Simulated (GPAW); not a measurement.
## Optical response of As

Aim: the dielectric function of As, and the optical constants that follow from it. The cell comes from an older database entry, whose edges can differ from later determinations, mostly by under a per cent.

Method: DFT, PBE, plane-wave PAW (GPAW data sets), scalar-relativistic, RPA, optical limit, in GPAW 26.7.0.

The database entry behind the starting cell differs from later determinations by our own check (old inner coordinate), so it need not match the best structure at ambient conditions.

## 1. The structure

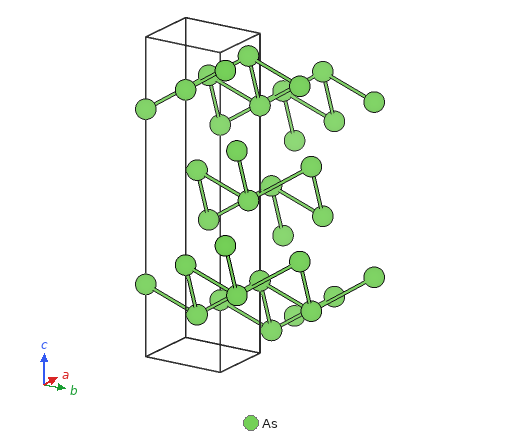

Start, viewed from a free direction; arsenic green. 2×2×1 cells are drawn. This picture shows the conventional cell, with its axes. Bonds to atoms that aren't drawn are left out. Some periodic images of atoms are drawn too.

As a file:

```cif
data_structure
_symmetry_space_group_name_H-M 'P 1'
_symmetry_Int_Tables_number 1
_cell_length_a 4.1310
_cell_length_b 4.1310
_cell_length_c 4.1310
_cell_angle_alpha 54.167
_cell_angle_beta 54.167
_cell_angle_gamma 54.167
_cell_volume 43.06
loop_
_atom_site_label
_atom_site_type_symbol
_atom_site_fract_x
_atom_site_fract_y
_atom_site_fract_z
_atom_site_occupancy
As1 As 0.22600 0.22600 0.22600 1
As2 As 0.77400 0.77400 0.77400 1
```

## 2. Ground state

The self-consistent density comes first; it also tells whether there is a gap, which decides the occupations and the need for a Drude term.

This step: DFT, PBE, plane-wave PAW (GPAW data sets), scalar-relativistic, ground state (GPAW 26.7.0).

File gs.py:

```python
from ase import Atoms
from ase.dft.bandgap import bandgap
from gpaw import GPAW, PW, FermiDirac

atoms = Atoms(['As', 'As'],
              cell=[[1.880796898700, 1.085878595700, 3.514061994500],
                    [-1.880796898700, 1.085878595700, 3.514061994500],
                    [0.000000000000, -2.171757191500, 3.514061994500]],
              scaled_positions=[[0.226000000000, 0.226000000000, 0.226000000000],
                                [0.774000000000, 0.774000000000, 0.774000000000]],
              pbc=[True, True, True])
atoms.calc = GPAW(mode=PW(500), xc='PBE', kpts={'size': (7, 7, 7), 'gamma': True},
                  occupations=FermiDirac(0.05), maxiter=150, txt='gs.txt')
print('energy (eV)', atoms.get_potential_energy())
print('Fermi level (eV)', atoms.calc.get_fermi_level())
print('valence electrons', atoms.calc.get_number_of_electrons())
print('gap (eV)', bandgap(atoms.calc, output=None)[0])
print('direct gap (eV)', bandgap(atoms.calc, direct=True, output=None)[0])
atoms.calc.write('gs.gpw')
```

On the command line:

```console
$ OMP_NUM_THREADS=1 python gs.py
```

Numbers of over 12 decimals in the logs are rounded to 6 here.

The log of the run:

```text
__  _  _
 | _ |_)|_||  |
 |__||  | ||/\| - 26.7.0

Versions:
  Python: 3.12.14
  ASE:    3.29.0
  Numpy:  2.5.5
  Scipy:  1.18.1
  Libxc:  7.0.0

Input parameters:
  mode=PW(ecut=500.0),
  kpts=MonkhorstPack(size=(7, 7, 7), gamma=True),
  maxiter=150,
  occupations=Occupations(name='fermi-dirac', width=0.05, fixmagmom=False),
  xc=XC(name='PBE')

Diagonalizing LCAO Hamiltonian
Converting LCAO to pw mode

       As

       As

Atoms  # Å, Bohr magnetons
|   | symbol |         x |         y |        z |    initial magnetic moments |
| 0 |     As | -0.000000 | -0.000000 | 2.382534 | ( 0.0000,  0.0000,  0.0000) |
| 1 |     As |  0.000000 | -0.000000 | 8.159652 | ( 0.0000,  0.0000,  0.0000) |

Unit cell  # Å
| periodic |         x |         y |        z |  lengths |    angles |
|      yes |  1.880797 |  1.085879 | 3.514062 | 4.131000 | 54.167000 |
|      yes | -1.880797 |  1.085879 | 3.514062 | 4.131000 | 54.167000 |
|      yes |  0.000000 | -2.171757 | 3.514062 | 4.131000 | 54.167000 |

Number of symmetries: 12
Symmetry operations  # r_c * U_cc + t_c -> r_c
|    | kind |            matrix            |
|  0 |  E   |  1, 0, 0,  0, 1, 0,  0, 0, 1 |
|  1 |  σ   |  1, 0, 0,  0, 0, 1,  0, 1, 0 |
|  2 |  σ   |  0, 1, 0,  1, 0, 0,  0, 0, 1 |
|  3 |  C3  |  0, 1, 0,  0, 0, 1,  1, 0, 0 |
|  4 |  C3  |  0, 0, 1,  1, 0, 0,  0, 1, 0 |
|  5 |  σ   |  0, 0, 1,  0, 1, 0,  1, 0, 0 |
|  6 |  C2  |  0, 0,-1,  0,-1, 0, -1, 0, 0 |
|  7 |  S6  |  0, 0,-1, -1, 0, 0,  0,-1, 0 |
|  8 |  S6  |  0,-1, 0,  0, 0,-1, -1, 0, 0 |
|  9 |  C2  |  0,-1, 0, -1, 0, 0,  0, 0,-1 |
| 10 |  C2  | -1, 0, 0,  0, 0,-1,  0,-1, 0 |
| 11 |  i   | -1, 0, 0,  0,-1, 0,  0, 0,-1 |

BZ-sampling:
  Number of BZ points: 343
  Number of IBZ points: 44

  Monkhorst-Pack size: [7, 7, 7]
  Monkhorst-Pack shift: [0, 0, 0]

K-points  # in reciprocal-cell coordinates
|     |                                coordinates |     weight |
|   0 | (  0.00000000,   0.00000000,   0.00000000) | 0.00291545 |
|   1 | (  0.14285714,   0.00000000,  -0.14285714) | 0.01749271 |
|   2 | (  0.14285714,   0.00000000,   0.00000000) | 0.01749271 |
|   3 | (  0.14285714,   0.14285714,  -0.14285714) | 0.01749271 |
|   4 | (  0.14285714,   0.14285714,   0.00000000) | 0.01749271 |
|   5 | (  0.14285714,   0.14285714,   0.14285714) | 0.00583090 |
|   6 | (  0.28571429,  -0.14285714,  -0.14285714) | 0.01749271 |
|   7 | (  0.28571429,   0.00000000,  -0.28571429) | 0.01749271 |
|   8 | (  0.28571429,   0.00000000,  -0.14285714) | 0.03498542 |
|   9 | (  0.28571429,   0.00000000,   0.00000000) | 0.01749271 |
| ... |                                            |            |
|  43 | (  0.42857143,   0.42857143,   0.42857143) | 0.00583090 |

Plane wave coefficients: 1111
Cutoff: 500.0 eV

Spin-components: 1 (collinear spins)
Bands:           8
Projectors:      10
Spin-degeneracy: 2
Datatype:        complex128

Parallelization:
  kpt:    1
  domain: 1
  band:   1

Density:
  Valence electrons: 10.0
  Components: 1
  Grid points: [24 24 24]
  Charge: 0.0  # |e|

Potential:
  Grid points: [24 24 24]

species:
  As:
    name:    Arsenic
    id:
    Z:       33.0
    valence: 5
    core:    28
    charge:  0.0  # [|e|]
    compensation charges:
      type: gauss
      rc: 0.33  # [Å]
      lmax: 2
    cutoffs:
      filter: 1.87  # [Å]
      core: 2.96  # [Å]
    projectors
    | kind |    occ | energy [eV] | rcut [Å] |
    |   4s |  2.000 |     -14.487 |    1.058 |
    |   4p |  3.000 |      -5.196 |    1.058 |
    |    s |        |      12.725 |    1.058 |
    |    p |        |      22.016 |    1.058 |
    |    d |        |       0.000 |    1.058 |

    Using partial waves for As as LCAO basis

Reference energy: -123005.947200  # eV

eigensolver:
  PPCG
  Converge bands: occupied
  niter=2

density mixing:
  MSR1-Mixer
  Pratt-step length: 0.05
  Maximum mixing coefficient: 0.75
  Old densities: 10
  SVD Regularization: 0.005
  Good broyden scale: 1.0
  Trust region scale: 1.0
  Backstep threshold: 4.0
  History deletion threshold: 6.0
  Fourier metric: weight=20.0, sigma=0.015

occupation numbers:
  Fermi-Dirac:
    width: 0.0500  # eV

poisson solver:
  ecut: 4000.0  # eV

xc functional:
  name: PBE with 2 nearest neighbor stencil

convergence criteria:
- Maximum [total energy] change in last 3 cyles: 0.0005 eV / valence electron
- Maximum integral of absolute [dens]ity change: 0.0001 electrons / valence electron
- Maximum integral of absolute [eigenst]ate change: 4e-08 eV^2 / valence electron
maximum number of iterations: 150

SCF iterations
|iter     |      energy | eigst |  dens |
|iter:   1||   -9.331282 | -0.71 |       |
|iter:   2||   -9.332306 | -2.92 | -1.17 |
|iter:   3||   -9.325550 | -3.22 | -1.19 |
|iter:   4||   -9.325444 | -3.99 | -1.74 |
|iter:   5||   -9.325482c| -5.78 | -2.80 |
|iter:   6||   -9.325487c| -6.89 | -3.29 |
|iter:   7||   -9.325487c| -8.29c| -4.05c|

Converged in 7 steps
SCF loop duration: 7.173 s (1.025 s/step)
Energy contributions relative to reference atoms: (reference = -123005.947200)

Energy contributions:
  Kinetic:          19.766668
  Coulomb:         -19.072239
  Zero:             -0.020461
  External:          0.000000
  Xc:               -9.998224
  Entropy:          -0.002463
  Spinorbit:         0.000000
  ----------------------------
  Free energy:      -9.326719
  Extrapolated:     -9.325487

dipole moment: (-0.000000, 0.000000, -0.000024)  # |e|*Ang

Fermi level: 7.031
Eigenvalues  # (at kpt = [0.000, 0.000, 0.000])
| band index |      eig [eV] | occ [0-2] |
|          0 |        -8.059 |     2.000 |
|          1 |         1.220 |     2.000 |
|          2 |         4.529 |     2.000 |
|          3 |         4.964 |     2.000 |
|          4 |         4.964 |     2.000 |
|          5 |         8.603 |     0.000 |
|          6 |         9.917 |     0.000 |
|          7 |         9.917 |     0.000 |

No gap
No difference between direct/indirect transitions

--- standard output ---
energy (eV) -9.325487
Fermi level (eV) 7.031121
valence electrons 10.0
gap (eV) 0.0
direct gap (eV) 0.0
```

Elapsed: 11 s, on 1 thread of Intel Xeon at 2.70GHz, shared host; peak memory 0.15 GiB.

This step gave:

| Property | Result |
| --- | --- |
| energy | -9.325 eV |
| Fermi energy | 7.031 eV |
| electrons | 10 |

There are states at the Fermi level within the smearing, so the occupations stay smeared and the carriers get a Drude term.

## 3. Bands for the response

At the fixed density, many empty bands are solved on the mesh of the response, since the spectrum sums over them.

This step: DFT, PBE, plane-wave PAW (GPAW data sets), scalar-relativistic, bands at fixed density (GPAW 26.7.0).

File nscf.py:

```python
from ase.dft.bandgap import bandgap
from gpaw import GPAW, FermiDirac

calc = GPAW('gs.gpw').fixed_density(kpts={'size': (11, 11, 11), 'gamma': True}, nbands=44, convergence={'bands': 38},
                                    occupations=FermiDirac(0.05), txt='nscf.txt')
print('gap (eV)', bandgap(calc, output=None)[0])
print('direct gap (eV)', bandgap(calc, direct=True, output=None)[0])
print('top band over the Fermi level (eV)', min(calc.get_eigenvalues(kpt=k)[37] for k in range(len(calc.get_ibz_k_points()))) - calc.get_fermi_level())
calc.write('full.gpw', mode='all')
```

On the command line:

```console
$ OMP_NUM_THREADS=1 python nscf.py
```

The log of the run:

```text
Diagonalizing LCAO Hamiltonian
Converting LCAO to pw mode
convergence criteria:
- Maximum integral of absolute [eigenst]ate change: 4e-08 eV^2 / valence electron
maximum number of iterations: 150

SCF iterations
|iter     |      energy | eigst |  dens |
|iter:   1||             | +3.94 |       |
|iter:   2||             | +2.59 |       |
|iter:   3||             | +1.58 |       |
|iter:   4||             | +0.54 |       |
|iter:   5||             | -0.42 |       |
|iter:   6||             | -1.30 |       |
|iter:   7||             | -2.20 |       |
|iter:   8||             | -2.99 |       |
|iter:   9||             | -3.83 |       |
|iter:  10||             | -4.55 |       |
|iter:  11||             | -5.25 |       |
|iter:  12||             | -5.83 |       |
|iter:  13||             | -6.35 |       |
|iter:  14||             | -6.80 |       |
|iter:  15||             | -7.29 |       |
|iter:  16||             | -7.76c|       |
SCF steps: 16
  __  _  _
 | _ |_)|_||  |
 |__||  | ||/\| - 26.7.0

Versions:
  Python: 3.12.14
  ASE:    3.29.0
  Numpy:  2.5.5
  Scipy:  1.18.1
  Libxc:  7.0.0

Input parameters:
  mode=PW(ecut=500.0),
  convergence={'bands': 38},
  gpts=array([24, 24, 24]),
  kpts=MonkhorstPack(size=(11, 11, 11), gamma=True),
  maxiter=150,
  nbands=44,
  occupations=Occupations(name='fermi-dirac', width=0.05, fixmagmom=False),
  parallel={},
  xc=XC(name='PBE')

--- standard output ---
gap (eV) 0.0
direct gap (eV) 0.0
top band over the Fermi level (eV) 37.755704
```

Elapsed: 3.4 min, on 1 thread; peak memory 0.28 GiB.

## 4. Dielectric function, RPA

Local fields let the induced charge screen the field inside the cell, which as a rule lowers ε, most along directions where the density is uneven.

This step: DFT, PBE, plane-wave PAW (GPAW data sets), scalar-relativistic, RPA, optical limit (GPAW 26.7.0).

File df.py:

```python
from gpaw.response.df import DielectricFunction

df = DielectricFunction('full.gpw', frequencies={'type': 'nonlinear', 'domega0': 0.03, 'omega2': 8},
                        ecut=50,
                        eta=0.15,
                        nbands=38,
                        rate=0.05,
                        txt='df.txt')
for direction in ['x', 'z']:
    df.get_dielectric_function(xc='RPA', direction=direction, filename=f'df_{direction}.csv')
```

On the command line:

```console
$ OMP_NUM_THREADS=1 python df.py
```

The log of the run:

```text
Using integrator: PointIntegrator
NonLinearFrequencyDescriptor(from 0.000 to 58.991 eV, 486 points)
Nonperiodic BCs:  [False False False]
Using integrator: PointIntegrator
NonLinearFrequencyDescriptor(from 0.000 to 58.991 eV, 486 points)
Nonperiodic BCs:  [False False False]
Using integrator: PointIntegrator

Calculating chi0 body with:
    Ground state adapter containing:
    Number of spins: 1
    Number of kpoints: 1331
    Number of irreducible kpoints: 146
    Number of completely occupied states: 4
    Number of partially occupied states: 7

    Linear response parametrization:
    q_c: [0.0, 0.0, 0.0]
    Number of frequency points: 486
    Planewave cutoff: 50.0
    Number of bands: 38
    Number of planewaves: 35
    Broadening (eta): 0.15

Integrating chi0 body.

Symmetries of q_c:
    Direct symmetries (Uq -> q): 12
    Indirect symmetries (TUq -> q): 0
In total 12 allowed symmetries.

146 groups of equivalent kpoints. 89.030804% reduction.

Integral kind: spectral function

Calculating chi0 optical extensions with:
    Ground state adapter containing:
    Number of spins: 1
    Number of kpoints: 1331
    Number of irreducible kpoints: 146
    Number of completely occupied states: 4
    Number of partially occupied states: 7

    Linear response parametrization:
    Number of frequency points: 486
    Planewave cutoff: 50.0
    Number of bands: 38
    Number of planewaves: 35
    Broadening (eta): 0.15
Integrating chi0 head and wings.

Symmetries of q_c:
    Direct symmetries (Uq -> q): 12
    Indirect symmetries (TUq -> q): 0
In total 12 allowed symmetries.

146 groups of equivalent kpoints. 89.030804% reduction.

Integral kind: spectral function wings

Calculating drude chi0 with:
    Number of frequency points:486
    Plasma frequency decay rate: 0.05 eV

    Ground state adapter containing:
    Number of spins: 1
    Number of kpoints: 1331
    Number of irreducible kpoints: 146
    Number of completely occupied states: 4
    Number of partially occupied states: 7

Symmetries of q_c:
    Direct symmetries (Uq -> q): 12
    Indirect symmetries (TUq -> q): 0
In total 12 allowed symmetries.

146 groups of equivalent kpoints. 89.030804% reduction.

Integral kind: intraband
Plasma frequency:
[[1.66-0.j 0.  +0.j 0.  +0.j]
 [0.  +0.j 1.66-0.j 0.  -0.j]
 [0.  +0.j 0.  -0.j 2.52+0.j]]
```

Elapsed: 31 s, on 1 thread; peak memory 0.21 GiB.

Some rows of df_x.csv (energy; Re and Im without local fields; Re and Im with them):

```text
0.000000, 1157.777870, -0.000000, 1155.634096, -0.000000
0.460735, 47.695982, 14.006858, 45.331809, 13.780034
0.943989, 34.894967, 29.929807, 32.338420, 29.078195
1.451455, 22.104698, 39.332324, 20.083410, 37.359451
1.984998, -0.607952, 34.264226, -1.157426, 32.410335
2.546682, 5.116301, 27.559879, 4.513577, 24.711062
3.138794, -3.483202, 22.647621, -2.471151, 20.890592
3.763875, -7.272025, 16.733946, -6.659106, 16.091524
4.424758, -6.744996, 9.197980, -6.650340, 8.778172
5.124608, -4.919859, 7.841478, -4.714926, 7.213605
5.866977, -6.488470, 7.291405, -5.717137, 7.067859
6.655862, -4.950421, 3.692710, -4.732303, 3.625334
7.495775, -2.985318, 2.320766, -2.996275, 2.055160
8.391833, -1.857771, 2.629901, -1.677595, 2.070444
9.349861, -2.275979, 2.238258, -1.878308, 2.048168
10.376517, -1.866111, 1.402143, -1.601568, 1.331764
11.479449, -1.373863, 0.951073, -1.161175, 0.899869
12.667487, -0.991524, 0.702540, -0.836199, 0.677445
13.950874, -0.621902, 0.528826, -0.483107, 0.472876
```

The Im ε has structure finer than the step of the table below, so its rows give means over 1 eV, whole bins alone (the curve runs from 0.305 to 14.0 eV). Peaks (eV: height): E ∥ x 0.7: 42.6, 1.2: 45.2, 1.6: 44.3, 2.6: 25.9; E ∥ z 1.6: 25.3, 3.1: 32.2.

Sum at mesh points, not converged in k. Table of Im ε by photon energy; means over each step:

```csv
photon energy (eV),E ∥ x,E ∥ z
1,35.5,10.2
2,30.0,16.0
3,21.9,25.5
4,13.7,14.3
5,8.13,7.28
6,6.16,4.88
7,2.79,2.87
8,1.96,2.82
9,2.23,2.87
10,1.61,2.06
11,1.13,1.64
12,0.881,1.22
13,0.653,1.12
```

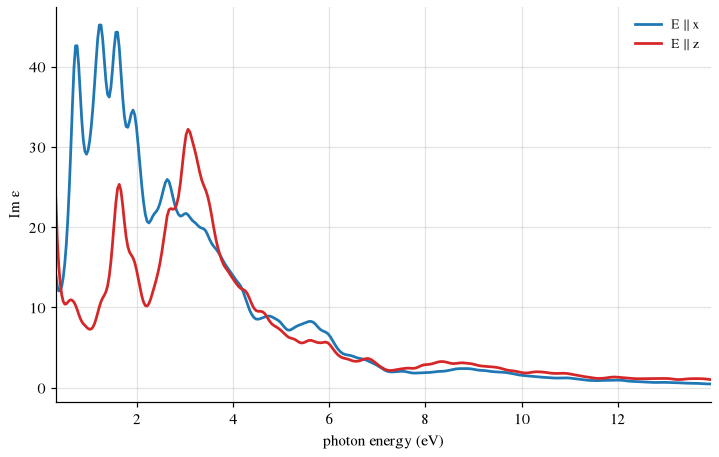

Im ε, plotted against photon energy.

Values under 1 per cm are given as 1; sum at mesh points, not converged in k. Absorption coefficient against photon energy:

```csv
photon energy (eV),E ∥ x (1/cm),E ∥ z (1/cm)
1.01,2.5e5,89158
1.99,8.2e5,4.1e5
3.02,1.0e6,1.0e6
3.98,1.4e6,1.3e6
4.98,1.4e6,1.3e6
6.02,1.7e6,1.4e6
6.99,1.6e6,1.3e6
8.03,1.3e6,1.1e6
9.02,1.4e6,1.4e6
10.03,1.5e6,1.4e6
11.03,1.4e6,1.5e6
12.02,1.3e6,1.3e6
13.00,1.2e6,1.3e6
```

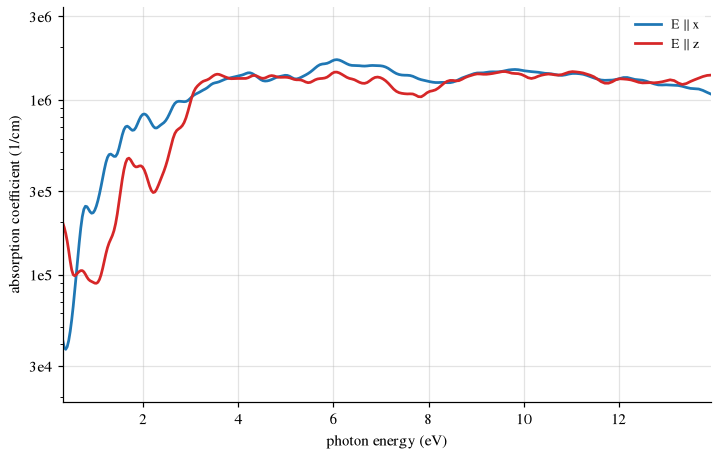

Absorption coefficient against photon energy.

[end of part 1 of 2]

[Machine, clock and banner lines and Python warnings are left out of the logs.]

[Logs are printed without paths, hosts, clocks, repeated set-up lines and the standing remarks that a program may print on its own settings, such as how far it seeks lower states.]

[Hosts, paths, dates, database ids (printed as entryN), source tags and the programs' standing remarks are cut or masked in the printed files.]
